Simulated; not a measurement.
# Molecular dynamics, with input and output: Al2H4S (part 1 of 2)

System: Al2H4S.
Method: UKS B3LYP/STO-3G.

It belongs to a series of runs on one base structure; here: dynamics from the start.

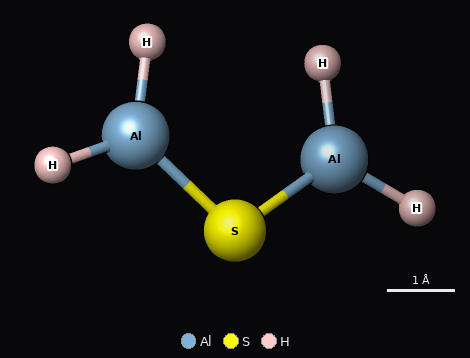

The starting structure (ball-and-stick view, seen at a tilt). Sticks mark near contacts. Bond lengths as drawn: Al–H 1.50 Å and Al–S 2.10 Å.

### The input
```yaml
crystal:
  periodic: [false, false, false]
  atoms:
    - { symbol: Al, position_ang: [-1.400593, 0.370131, -0.770567] }
    - { symbol: S, position_ang: [-0.531769, 0.511198, 1.133614] }
    - { symbol: Al, position_ang: [1.366592, -0.340339, 0.865648] }
    - { symbol: H, position_ang: [-0.647799, -0.231924, -1.921459] }
    - { symbol: H, position_ang: [-2.795824, 0.893094, -0.937828] }
    - { symbol: H, position_ang: [2.278067, -0.393653, 2.05492] }
    - { symbol: H, position_ang: [1.792726, -0.876509, -0.470229] }
magnetization:
  spin_polarized: true
basis:
  gaussian: { orbitals: STO-3G }
hamiltonian:
  xc: b3lyp
md:
  timestep: 0.5
  n_steps: 150
  ensemble: nvt_langevin
  temperature: 500.0
  initial_velocities: maxwell_boltzmann
  seed: 413623
  friction: 0.01
```

Command:
```bash
dft run input.yaml --threads 1 --pin off --max-ram 2048MiB --backend cpu --events-out ev --progress --plain --runs-dir out
```

### Output
```
Engine: dft, aarch64-unknown-linux-gnu
Functional definition: B3LYP
  parameter a0 = 0.2
  parameter ax = 0.72
  parameter ac = 0.81
  exchange = (1 - a0 - ax)*slater_x + ax*b88_x + a0*exact_x
  correlation = (1 - ac)*vwn_rpa_c + ac*lyp_c
382 factors; integrals over basis functions are off by at most 2.4e-5 eV
mean field evaluation 1: about -23814.3622 eV, gradient 2.0e1 eV
mean field evaluation 2: about -23814.2467 eV, gradient 2.0e1 eV
mean field evaluation 4: about -23817.1821 eV, gradient 2.1e-1 eV
mean field evaluation 8: about -23817.1589 eV, gradient 3.3e-3 eV
mean field -23817.15894965 eV, -875.2644475496 hartree, gradient 1.2e-5 eV, S^2 0.000000; 0 other end points of the search recorded, 0 dependent functions left out
the calculation of the forces begins
reference -23817.15912952 eV, -875.2644541597 hartree; 23, 23 occupied and 8, 8 virtual orbitals, 382 factors
md step     0: t =     0.00 fs  T =   428.6 K  F+E_penalty+E_count = -23817.15894965 eV  E_kin = 0.387780 eV  (21 SCF iters)
these checks for a lower state are left out or cut short: starts, cluster_reference, orbital_swaps, neighbouring_geometries, increment
382 factors; integrals over basis functions are off by at most 2.5e-5 eV
mean field evaluation 16: about -23817.1543 eV, gradient 6.7e-4 eV
mean field -23817.15425454 eV, -875.2642750074 hartree, gradient 7.5e-6 eV, S^2 0.000000; 0 other end points of the search recorded, 0 dependent functions left out
the calculation of the forces begins
reference -23817.15443452 eV, -875.2642816214 hartree; 23, 23 occupied and 8, 8 virtual orbitals, 382 factors
md step     1: t =     0.50 fs  T =   444.4 K  F+E_penalty+E_count = -23817.15425454 eV  E_kin = 0.402115 eV  (20 SCF iters)
[... from here on the SCF iterations and repeated set-up lines of each step are left out, up to the last step ...]
md step     2: t =     1.00 fs  T =   456.4 K  F+E_penalty+E_count = -23817.14151031 eV  E_kin = 0.412935 eV  (20 SCF iters)
md step     3: t =     1.50 fs  T =   425.5 K  F+E_penalty+E_count = -23817.12210671 eV  E_kin = 0.385029 eV  (20 SCF iters)
md step     4: t =     2.00 fs  T =   392.9 K  F+E_penalty+E_count = -23817.09951931 eV  E_kin = 0.355469 eV  (20 SCF iters)
md step     5: t =     2.50 fs  T =   379.1 K  F+E_penalty+E_count = -23817.07873882 eV  E_kin = 0.343027 eV  (20 SCF iters)
md step     6: t =     3.00 fs  T =   364.8 K  F+E_penalty+E_count = -23817.06290533 eV  E_kin = 0.330096 eV  (20 SCF iters)
md step     7: t =     3.50 fs  T =   370.0 K  F+E_penalty+E_count = -23817.05356657 eV  E_kin = 0.334776 eV  (20 SCF iters)
md step     8: t =     4.00 fs  T =   349.4 K  F+E_penalty+E_count = -23817.05179761 eV  E_kin = 0.316111 eV  (20 SCF iters)
md step     9: t =     4.50 fs  T =   355.6 K  F+E_penalty+E_count = -23817.05447908 eV  E_kin = 0.321793 eV  (20 SCF iters)
md step    10: t =     5.00 fs  T =   359.0 K  F+E_penalty+E_count = -23817.05889619 eV  E_kin = 0.324813 eV  (20 SCF iters)
md step    11: t =     5.50 fs  T =   403.7 K  F+E_penalty+E_count = -23817.06342571 eV  E_kin = 0.365246 eV  (20 SCF iters)
md step    12: t =     6.00 fs  T =   406.1 K  F+E_penalty+E_count = -23817.06519372 eV  E_kin = 0.367458 eV  (20 SCF iters)
md step    13: t =     6.50 fs  T =   399.0 K  F+E_penalty+E_count = -23817.06337089 eV  E_kin = 0.361008 eV  (20 SCF iters)
md step    14: t =     7.00 fs  T =   380.4 K  F+E_penalty+E_count = -23817.05692398 eV  E_kin = 0.344186 eV  (20 SCF iters)
md step    15: t =     7.50 fs  T =   349.3 K  F+E_penalty+E_count = -23817.04499627 eV  E_kin = 0.316024 eV  (20 SCF iters)
md step    16: t =     8.00 fs  T =   351.8 K  F+E_penalty+E_count = -23817.02825642 eV  E_kin = 0.318352 eV  (20 SCF iters)
md step    17: t =     8.50 fs  T =   328.5 K  F+E_penalty+E_count = -23817.00661520 eV  E_kin = 0.297261 eV  (20 SCF iters)
md step    18: t =     9.00 fs  T =   313.0 K  F+E_penalty+E_count = -23816.98194433 eV  E_kin = 0.283245 eV  (20 SCF iters)
md step    19: t =     9.50 fs  T =   304.2 K  F+E_penalty+E_count = -23816.95876754 eV  E_kin = 0.275251 eV  (20 SCF iters)
md step    20: t =    10.00 fs  T =   319.5 K  F+E_penalty+E_count = -23816.94036791 eV  E_kin = 0.289045 eV  (23 SCF iters)
md step    21: t =    10.50 fs  T =   321.2 K  F+E_penalty+E_count = -23816.93117411 eV  E_kin = 0.290647 eV  (20 SCF iters)
md step    22: t =    11.00 fs  T =   314.1 K  F+E_penalty+E_count = -23816.93073808 eV  E_kin = 0.284220 eV  (20 SCF iters)
md step    23: t =    11.50 fs  T =   299.9 K  F+E_penalty+E_count = -23816.93747397 eV  E_kin = 0.271392 eV  (20 SCF iters)
md step    24: t =    12.00 fs  T =   309.1 K  F+E_penalty+E_count = -23816.94865007 eV  E_kin = 0.279651 eV  (20 SCF iters)
md step    25: t =    12.50 fs  T =   342.8 K  F+E_penalty+E_count = -23816.96012735 eV  E_kin = 0.310181 eV  (20 SCF iters)
md step    26: t =    13.00 fs  T =   376.4 K  F+E_penalty+E_count = -23816.96990917 eV  E_kin = 0.340570 eV  (21 SCF iters)
md step    27: t =    13.50 fs  T =   373.8 K  F+E_penalty+E_count = -23816.97361321 eV  E_kin = 0.338199 eV  (21 SCF iters)
md step    28: t =    14.00 fs  T =   355.2 K  F+E_penalty+E_count = -23816.97003469 eV  E_kin = 0.321356 eV  (21 SCF iters)
md step    29: t =    14.50 fs  T =   337.9 K  F+E_penalty+E_count = -23816.96075841 eV  E_kin = 0.305732 eV  (21 SCF iters)
md step    30: t =    15.00 fs  T =   337.7 K  F+E_penalty+E_count = -23816.94770088 eV  E_kin = 0.305569 eV  (21 SCF iters)
md step    31: t =    15.50 fs  T =   322.3 K  F+E_penalty+E_count = -23816.93202502 eV  E_kin = 0.291630 eV  (21 SCF iters)
md step    32: t =    16.00 fs  T =   308.1 K  F+E_penalty+E_count = -23816.91624226 eV  E_kin = 0.278816 eV  (21 SCF iters)
md step    33: t =    16.50 fs  T =   279.9 K  F+E_penalty+E_count = -23816.90281629 eV  E_kin = 0.253302 eV  (20 SCF iters)
md step    34: t =    17.00 fs  T =   261.6 K  F+E_penalty+E_count = -23816.89568543 eV  E_kin = 0.236733 eV  (20 SCF iters)
md step    35: t =    17.50 fs  T =   259.8 K  F+E_penalty+E_count = -23816.89802161 eV  E_kin = 0.235111 eV  (20 SCF iters)
md step    36: t =    18.00 fs  T =   271.6 K  F+E_penalty+E_count = -23816.90814328 eV  E_kin = 0.245746 eV  (20 SCF iters)
md step    37: t =    18.50 fs  T =   279.2 K  F+E_penalty+E_count = -23816.92464589 eV  E_kin = 0.252639 eV  (20 SCF iters)
md step    38: t =    19.00 fs  T =   313.4 K  F+E_penalty+E_count = -23816.94786688 eV  E_kin = 0.283535 eV  (21 SCF iters)
md step    39: t =    19.50 fs  T =   338.8 K  F+E_penalty+E_count = -23816.97428103 eV  E_kin = 0.306531 eV  (21 SCF iters)
md step    40: t =    20.00 fs  T =   371.3 K  F+E_penalty+E_count = -23816.99938808 eV  E_kin = 0.335996 eV  (21 SCF iters)
md step    41: t =    20.50 fs  T =   394.1 K  F+E_penalty+E_count = -23817.01987532 eV  E_kin = 0.356600 eV  (21 SCF iters)
md step    42: t =    21.00 fs  T =   425.0 K  F+E_penalty+E_count = -23817.03302081 eV  E_kin = 0.384564 eV  (21 SCF iters)
md step    43: t =    21.50 fs  T =   446.1 K  F+E_penalty+E_count = -23817.03716687 eV  E_kin = 0.403676 eV  (23 SCF iters)
md step    44: t =    22.00 fs  T =   439.3 K  F+E_penalty+E_count = -23817.03094163 eV  E_kin = 0.397488 eV  (21 SCF iters)
md step    45: t =    22.50 fs  T =   428.2 K  F+E_penalty+E_count = -23817.01771724 eV  E_kin = 0.387447 eV  (21 SCF iters)
md step    46: t =    23.00 fs  T =   395.7 K  F+E_penalty+E_count = -23817.00349084 eV  E_kin = 0.357997 eV  (20 SCF iters)
md step    47: t =    23.50 fs  T =   376.7 K  F+E_penalty+E_count = -23816.99378601 eV  E_kin = 0.340802 eV  (20 SCF iters)
md step    48: t =    24.00 fs  T =   355.9 K  F+E_penalty+E_count = -23816.99307571 eV  E_kin = 0.322006 eV  (20 SCF iters)
md step    49: t =    24.50 fs  T =   353.2 K  F+E_penalty+E_count = -23816.99896907 eV  E_kin = 0.319557 eV  (19 SCF iters)
md step    50: t =    25.00 fs  T =   362.9 K  F+E_penalty+E_count = -23817.01141521 eV  E_kin = 0.328329 eV  (19 SCF iters)
md step    51: t =    25.50 fs  T =   391.1 K  F+E_penalty+E_count = -23817.02951503 eV  E_kin = 0.353852 eV  (20 SCF iters)
md step    52: t =    26.00 fs  T =   434.3 K  F+E_penalty+E_count = -23817.04819453 eV  E_kin = 0.392954 eV  (20 SCF iters)
md step    53: t =    26.50 fs  T =   434.5 K  F+E_penalty+E_count = -23817.06331434 eV  E_kin = 0.393189 eV  (20 SCF iters)
md step    54: t =    27.00 fs  T =   477.3 K  F+E_penalty+E_count = -23817.07354239 eV  E_kin = 0.431899 eV  (20 SCF iters)
md step    55: t =    27.50 fs  T =   460.1 K  F+E_penalty+E_count = -23817.07729266 eV  E_kin = 0.416307 eV  (20 SCF iters)
md step    56: t =    28.00 fs  T =   435.1 K  F+E_penalty+E_count = -23817.07362167 eV  E_kin = 0.393646 eV  (20 SCF iters)
md step    57: t =    28.50 fs  T =   408.9 K  F+E_penalty+E_count = -23817.06294504 eV  E_kin = 0.369994 eV  (19 SCF iters)
md step    58: t =    29.00 fs  T =   395.0 K  F+E_penalty+E_count = -23817.04613837 eV  E_kin = 0.357396 eV  (19 SCF iters)
md step    59: t =    29.50 fs  T =   376.6 K  F+E_penalty+E_count = -23817.02422185 eV  E_kin = 0.340791 eV  (20 SCF iters)
md step    60: t =    30.00 fs  T =   339.8 K  F+E_penalty+E_count = -23816.99916280 eV  E_kin = 0.307486 eV  (20 SCF iters)
md step    61: t =    30.50 fs  T =   341.0 K  F+E_penalty+E_count = -23816.97385134 eV  E_kin = 0.308533 eV  (20 SCF iters)
md step    62: t =    31.00 fs  T =   326.3 K  F+E_penalty+E_count = -23816.95277615 eV  E_kin = 0.295242 eV  (20 SCF iters)
md step    63: t =    31.50 fs  T =   302.5 K  F+E_penalty+E_count = -23816.94022148 eV  E_kin = 0.273731 eV  (20 SCF iters)
md step    64: t =    32.00 fs  T =   293.9 K  F+E_penalty+E_count = -23816.93593437 eV  E_kin = 0.265921 eV  (20 SCF iters)
md step    65: t =    32.50 fs  T =   345.3 K  F+E_penalty+E_count = -23816.93663682 eV  E_kin = 0.312436 eV  (20 SCF iters)
md step    66: t =    33.00 fs  T =   354.4 K  F+E_penalty+E_count = -23816.94113454 eV  E_kin = 0.320702 eV  (20 SCF iters)
md step    67: t =    33.50 fs  T =   351.4 K  F+E_penalty+E_count = -23816.94713219 eV  E_kin = 0.317956 eV  (23 SCF iters)
md step    68: t =    34.00 fs  T =   349.6 K  F+E_penalty+E_count = -23816.94997937 eV  E_kin = 0.316322 eV  (21 SCF iters)
md step    69: t =    34.50 fs  T =   371.0 K  F+E_penalty+E_count = -23816.94783697 eV  E_kin = 0.335671 eV  (21 SCF iters)
md step    70: t =    35.00 fs  T =   386.8 K  F+E_penalty+E_count = -23816.94039709 eV  E_kin = 0.349989 eV  (21 SCF iters)
md step    71: t =    35.50 fs  T =   385.3 K  F+E_penalty+E_count = -23816.92806017 eV  E_kin = 0.348645 eV  (21 SCF iters)
md step    72: t =    36.00 fs  T =   354.4 K  F+E_penalty+E_count = -23816.91112510 eV  E_kin = 0.320624 eV  (21 SCF iters)
md step    73: t =    36.50 fs  T =   314.9 K  F+E_penalty+E_count = -23816.88902396 eV  E_kin = 0.284923 eV  (21 SCF iters)
md step    74: t =    37.00 fs  T =   268.8 K  F+E_penalty+E_count = -23816.86454893 eV  E_kin = 0.243179 eV  (20 SCF iters)
md step    75: t =    37.50 fs  T =   266.9 K  F+E_penalty+E_count = -23816.84248384 eV  E_kin = 0.241523 eV  (20 SCF iters)
md step    76: t =    38.00 fs  T =   243.6 K  F+E_penalty+E_count = -23816.82695020 eV  E_kin = 0.220418 eV  (20 SCF iters)
md step    77: t =    38.50 fs  T =   239.3 K  F+E_penalty+E_count = -23816.82029908 eV  E_kin = 0.216486 eV  (20 SCF iters)
md step    78: t =    39.00 fs  T =   246.4 K  F+E_penalty+E_count = -23816.82355302 eV  E_kin = 0.222921 eV  (20 SCF iters)
md step    79: t =    39.50 fs  T =   261.1 K  F+E_penalty+E_count = -23816.83614790 eV  E_kin = 0.236212 eV  (19 SCF iters)
md step    80: t =    40.00 fs  T =   242.0 K  F+E_penalty+E_count = -23816.85196391 eV  E_kin = 0.218923 eV  (19 SCF iters)
md step    81: t =    40.50 fs  T =   273.2 K  F+E_penalty+E_count = -23816.86650194 eV  E_kin = 0.247231 eV  (19 SCF iters)
md step    82: t =    41.00 fs  T =   302.2 K  F+E_penalty+E_count = -23816.87624948 eV  E_kin = 0.273401 eV  (20 SCF iters)
md step    83: t =    41.50 fs  T =   311.3 K  F+E_penalty+E_count = -23816.87898086 eV  E_kin = 0.281705 eV  (20 SCF iters)
md step    84: t =    42.00 fs  T =   291.6 K  F+E_penalty+E_count = -23816.87379136 eV  E_kin = 0.263878 eV  (20 SCF iters)
md step    85: t =    42.50 fs  T =   282.1 K  F+E_penalty+E_count = -23816.86120014 eV  E_kin = 0.255270 eV  (20 SCF iters)
md step    86: t =    43.00 fs  T =   250.1 K  F+E_penalty+E_count = -23816.84642401 eV  E_kin = 0.226296 eV  (20 SCF iters)
md step    87: t =    43.50 fs  T =   234.4 K  F+E_penalty+E_count = -23816.83389617 eV  E_kin = 0.212088 eV  (20 SCF iters)
md step    88: t =    44.00 fs  T =   229.0 K  F+E_penalty+E_count = -23816.82561205 eV  E_kin = 0.207183 eV  (20 SCF iters)
md step    89: t =    44.50 fs  T =   251.2 K  F+E_penalty+E_count = -23816.82306331 eV  E_kin = 0.227252 eV  (20 SCF iters)
md step    90: t =    45.00 fs  T =   241.2 K  F+E_penalty+E_count = -23816.82896099 eV  E_kin = 0.218209 eV  (23 SCF iters)
md step    91: t =    45.50 fs  T =   282.6 K  F+E_penalty+E_count = -23816.84407461 eV  E_kin = 0.255673 eV  (20 SCF iters)
md step    92: t =    46.00 fs  T =   297.4 K  F+E_penalty+E_count = -23816.86299346 eV  E_kin = 0.269075 eV  (20 SCF iters)
md step    93: t =    46.50 fs  T =   339.6 K  F+E_penalty+E_count = -23816.88409473 eV  E_kin = 0.307241 eV  (20 SCF iters)
md step    94: t =    47.00 fs  T =   370.3 K  F+E_penalty+E_count = -23816.90480475 eV  E_kin = 0.335093 eV  (20 SCF iters)
md step    95: t =    47.50 fs  T =   396.2 K  F+E_penalty+E_count = -23816.92053535 eV  E_kin = 0.358473 eV  (20 SCF iters)
md step    96: t =    48.00 fs  T =   419.8 K  F+E_penalty+E_count = -23816.93077121 eV  E_kin = 0.379808 eV  (20 SCF iters)
md step    97: t =    48.50 fs  T =   416.4 K  F+E_penalty+E_count = -23816.93383195 eV  E_kin = 0.376755 eV  (20 SCF iters)
md step    98: t =    49.00 fs  T =   394.1 K  F+E_penalty+E_count = -23816.92923100 eV  E_kin = 0.356594 eV  (20 SCF iters)
md step    99: t =    49.50 fs  T =   380.6 K  F+E_penalty+E_count = -23816.92073958 eV  E_kin = 0.344404 eV  (20 SCF iters)
md step   100: t =    50.00 fs  T =   384.1 K  F+E_penalty+E_count = -23816.91268529 eV  E_kin = 0.347577 eV  (20 SCF iters)
md step   101: t =    50.50 fs  T =   364.3 K  F+E_penalty+E_count = -23816.90849063 eV  E_kin = 0.329656 eV  (20 SCF iters)
md step   102: t =    51.00 fs  T =   359.5 K  F+E_penalty+E_count = -23816.90860115 eV  E_kin = 0.325307 eV  (20 SCF iters)
md step   103: t =    51.50 fs  T =   361.6 K  F+E_penalty+E_count = -23816.91594913 eV  E_kin = 0.327187 eV  (19 SCF iters)
md step   104: t =    52.00 fs  T =   409.7 K  F+E_penalty+E_count = -23816.93040646 eV  E_kin = 0.370747 eV  (20 SCF iters)
md step   105: t =    52.50 fs  T =   424.4 K  F+E_penalty+E_count = -23816.94855293 eV  E_kin = 0.384007 eV  (20 SCF iters)
md step   106: t =    53.00 fs  T =   417.1 K  F+E_penalty+E_count = -23816.96745946 eV  E_kin = 0.377402 eV  (20 SCF iters)
md step   107: t =    53.50 fs  T =   425.1 K  F+E_penalty+E_count = -23816.98073816 eV  E_kin = 0.384658 eV  (20 SCF iters)
md step   108: t =    54.00 fs  T =   449.8 K  F+E_penalty+E_count = -23816.98617953 eV  E_kin = 0.407006 eV  (20 SCF iters)
md step   109: t =    54.50 fs  T =   451.7 K  F+E_penalty+E_count = -23816.98252447 eV  E_kin = 0.408668 eV  (21 SCF iters)
md step   110: t =    55.00 fs  T =   451.0 K  F+E_penalty+E_count = -23816.96766266 eV  E_kin = 0.408114 eV  (21 SCF iters)
md step   111: t =    55.50 fs  T =   412.9 K  F+E_penalty+E_count = -23816.94262219 eV  E_kin = 0.373636 eV  (20 SCF iters)
md step   112: t =    56.00 fs  T =   396.9 K  F+E_penalty+E_count = -23816.91359106 eV  E_kin = 0.359085 eV  (20 SCF iters)
md step   113: t =    56.50 fs  T =   384.5 K  F+E_penalty+E_count = -23816.88620486 eV  E_kin = 0.347918 eV  (23 SCF iters)
md step   114: t =    57.00 fs  T =   329.4 K  F+E_penalty+E_count = -23816.86598075 eV  E_kin = 0.298045 eV  (20 SCF iters)
md step   115: t =    57.50 fs  T =   312.6 K  F+E_penalty+E_count = -23816.85718504 eV  E_kin = 0.282846 eV  (20 SCF iters)
md step   116: t =    58.00 fs  T =   330.1 K  F+E_penalty+E_count = -23816.85892399 eV  E_kin = 0.298701 eV  (20 SCF iters)
md step   117: t =    58.50 fs  T =   311.0 K  F+E_penalty+E_count = -23816.86842161 eV  E_kin = 0.281408 eV  (20 SCF iters)
md step   118: t =    59.00 fs  T =   320.4 K  F+E_penalty+E_count = -23816.88053569 eV  E_kin = 0.289936 eV  (20 SCF iters)
md step   119: t =    59.50 fs  T =   347.5 K  F+E_penalty+E_count = -23816.89079125 eV  E_kin = 0.314439 eV  (20 SCF iters)
md step   120: t =    60.00 fs  T =   350.1 K  F+E_penalty+E_count = -23816.89549658 eV  E_kin = 0.316751 eV  (20 SCF iters)
md step   121: t =    60.50 fs  T =   392.1 K  F+E_penalty+E_count = -23816.89190292 eV  E_kin = 0.354749 eV  (20 SCF iters)
md step   122: t =    61.00 fs  T =   385.0 K  F+E_penalty+E_count = -23816.87830143 eV  E_kin = 0.348344 eV  (20 SCF iters)
md step   123: t =    61.50 fs  T =   368.3 K  F+E_penalty+E_count = -23816.85612409 eV  E_kin = 0.333222 eV  (20 SCF iters)
md step   124: t =    62.00 fs  T =   331.5 K  F+E_penalty+E_count = -23816.82804071 eV  E_kin = 0.299993 eV  (20 SCF iters)
md step   125: t =    62.50 fs  T =   322.3 K  F+E_penalty+E_count = -23816.79718894 eV  E_kin = 0.291596 eV  (20 SCF iters)
md step   126: t =    63.00 fs  T =   286.9 K  F+E_penalty+E_count = -23816.76859797 eV  E_kin = 0.259630 eV  (20 SCF iters)
md step   127: t =    63.50 fs  T =   284.4 K  F+E_penalty+E_count = -23816.74910396 eV  E_kin = 0.257340 eV  (20 SCF iters)
md step   128: t =    64.00 fs  T =   292.6 K  F+E_penalty+E_count = -23816.74242636 eV  E_kin = 0.264791 eV  (20 SCF iters)
md step   129: t =    64.50 fs  T =   307.0 K  F+E_penalty+E_count = -23816.74972289 eV  E_kin = 0.277794 eV  (20 SCF iters)
md step   130: t =    65.00 fs  T =   323.5 K  F+E_penalty+E_count = -23816.77038865 eV  E_kin = 0.292738 eV  (20 SCF iters)
md step   131: t =    65.50 fs  T =   353.3 K  F+E_penalty+E_count = -23816.80125248 eV  E_kin = 0.319644 eV  (20 SCF iters)
md step   132: t =    66.00 fs  T =   414.6 K  F+E_penalty+E_count = -23816.83617488 eV  E_kin = 0.375135 eV  (20 SCF iters)
md step   133: t =    66.50 fs  T =   454.7 K  F+E_penalty+E_count = -23816.86751501 eV  E_kin = 0.411441 eV  (20 SCF iters)
md step   134: t =    67.00 fs  T =   437.3 K  F+E_penalty+E_count = -23816.88693790 eV  E_kin = 0.395704 eV  (20 SCF iters)
md step   135: t =    67.50 fs  T =   477.7 K  F+E_penalty+E_count = -23816.89036938 eV  E_kin = 0.432201 eV  (20 SCF iters)
md step   136: t =    68.00 fs  T =   460.0 K  F+E_penalty+E_count = -23816.87712188 eV  E_kin = 0.416204 eV  (23 SCF iters)
md step   137: t =    68.50 fs  T =   441.6 K  F+E_penalty+E_count = -23816.85157032 eV  E_kin = 0.399565 eV  (20 SCF iters)
md step   138: t =    69.00 fs  T =   385.4 K  F+E_penalty+E_count = -23816.82136357 eV  E_kin = 0.348745 eV  (20 SCF iters)
md step   139: t =    69.50 fs  T =   365.7 K  F+E_penalty+E_count = -23816.79462106 eV  E_kin = 0.330890 eV  (20 SCF iters)
md step   140: t =    70.00 fs  T =   316.4 K  F+E_penalty+E_count = -23816.77936585 eV  E_kin = 0.286313 eV  (20 SCF iters)
md step   141: t =    70.50 fs  T =   336.7 K  F+E_penalty+E_count = -23816.78043048 eV  E_kin = 0.304628 eV  (20 SCF iters)
md step   142: t =    71.00 fs  T =   362.4 K  F+E_penalty+E_count = -23816.79705447 eV  E_kin = 0.327942 eV  (19 SCF iters)
md step   143: t =    71.50 fs  T =   386.2 K  F+E_penalty+E_count = -23816.82553163 eV  E_kin = 0.349419 eV  (20 SCF iters)
md step   144: t =    72.00 fs  T =   426.7 K  F+E_penalty+E_count = -23816.85955318 eV  E_kin = 0.386103 eV  (20 SCF iters)
md step   145: t =    72.50 fs  T =   470.7 K  F+E_penalty+E_count = -23816.89259786 eV  E_kin = 0.425887 eV  (19 SCF iters)
md step   146: t =    73.00 fs  T =   509.3 K  F+E_penalty+E_count = -23816.91951017 eV  E_kin = 0.460866 eV  (20 SCF iters)
md step   147: t =    73.50 fs  T =   542.3 K  F+E_penalty+E_count = -23816.93430974 eV  E_kin = 0.490708 eV  (20 SCF iters)
md step   148: t =    74.00 fs  T =   544.1 K  F+E_penalty+E_count = -23816.93261195 eV  E_kin = 0.492273 eV  (20 SCF iters)
md step   149: t =    74.50 fs  T =   509.2 K  F+E_penalty+E_count = -23816.91464075 eV  E_kin = 0.460725 eV  (20 SCF iters)
these checks for a lower state are left out or cut short: starts, cluster_reference, orbital_swaps, neighbouring_geometries, increment
382 factors; integrals over basis functions are off by at most 3.2e-5 eV
mean field -23816.88520004 eV, -875.2543874367 hartree, gradient 9.8e-6 eV, S^2 0.000000; 0 other end points of the search recorded, 0 dependent functions left out
the calculation of the forces begins
reference -23816.88538014 eV, -875.2543940554 hartree; 23, 23 occupied and 8, 8 virtual orbitals, 382 factors
382 factors; integrals over basis functions are off by at most 3.2e-5 eV
mean field -23816.88520004 eV, -875.2543874367 hartree, gradient 9.8e-6 eV, S^2 0.000000; 1 other end points of the search recorded, 0 dependent functions left out
the calculation of the forces begins
reference -23816.88538014 eV, -875.2543940554 hartree; 23, 23 occupied and 8, 8 virtual orbitals, 382 factors
md step   150: t =    75.00 fs  T =   497.9 K  F+E_penalty+E_count = -23816.88520004 eV  E_kin = 0.450494 eV  (23 SCF iters)
```

The B3LYP/STO-3G dynamics run behind this (7 atoms in its input) took 4 min of wall time on one thread of Arm Neoverse V2, with a peak memory of 0.11 GiB. The host was shared, and the program was a development build.
